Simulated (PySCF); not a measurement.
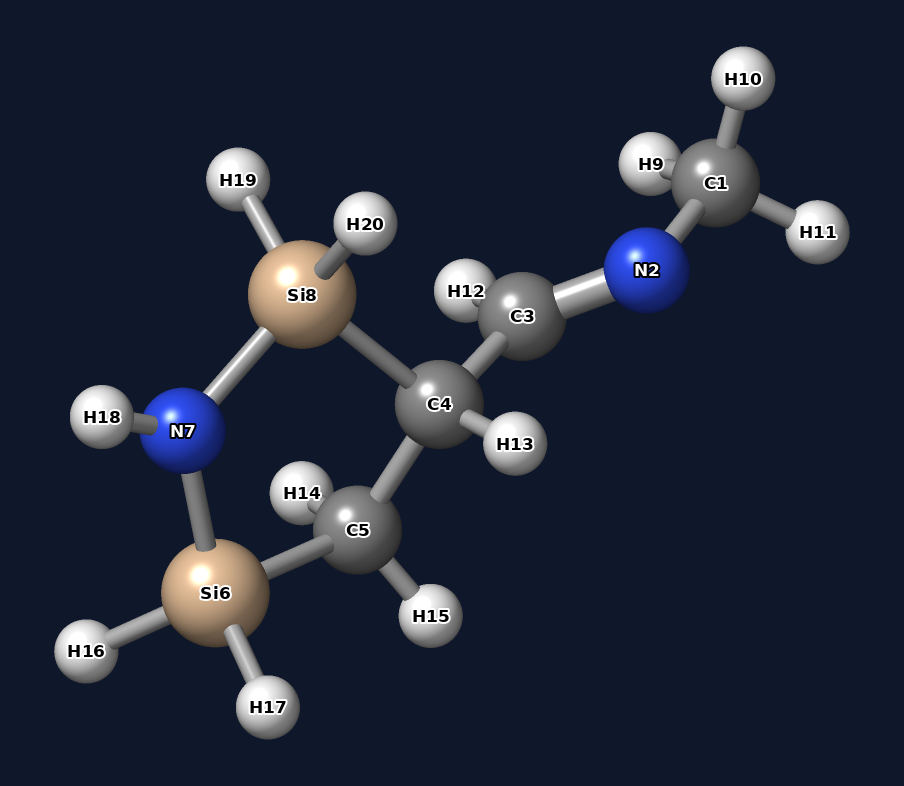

The thickness of each stick grows with its Mayer bond order. The geometry was computed by an optimisation with PBE0-D3(BJ)/def2-SVP. No frequency run is at hand to confirm it as a minimum. Level of theory: PBE0/pcSseg-1 in benzene (IEF-PCM) (PySCF 2.14.0).

List the Mayer bond orders of C1–N2, N2–C3, C3–C4, C4–C5, C4–Si8, C5–Si6, Si6–N7, N7–Si8 (bonds between heavy atoms, one of each equivalent set).

```tsv
bond	Mayer order	length (Å)
C1–N2	1.00	1.434
N2–C3	1.91	1.265
C3–C4	1.00	1.491
C4–C5	1.00	1.543
C4–Si8	0.84	1.910
C5–Si6	0.91	1.892
Si6–N7	0.96	1.745
N7–Si8	0.98	1.743
```

Time and hardware: the PBE0/pcSseg-1 NMR shielding run behind this (20 atoms in its input) took 72 s of wall time on one thread of Arm Neoverse N1, with a peak memory of 1.1 GiB. The host was shared, so the time is rough.
